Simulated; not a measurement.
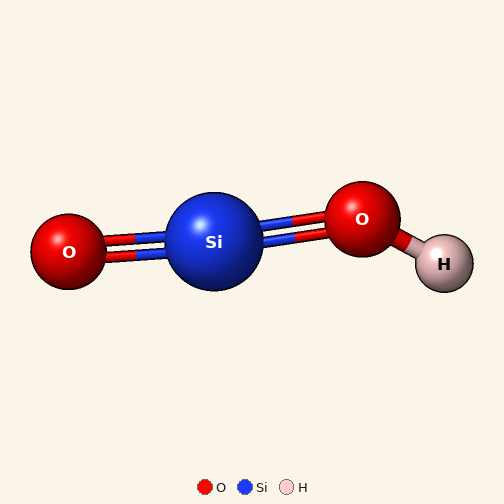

Figure made from data computed with an electronic-structure code.

Ball-and-stick drawing of a structure.

Charge +1, singlet.

Description:

It has 4 atoms: 1 hydrogen, 2 oxygen and 1 silicon (HO2Si(+)). SMILES: `O=[Si]=[OH+]`. All atoms lie on one plane. Coordination: 1 Si linear; 1 O bent.

Cost: the PBE0-D4/def2-TZVP relaxation behind this (4 atoms in its input) took 9 s of wall time on 2 threads of Arm Neoverse V2. The host was shared, and the program was a development build.
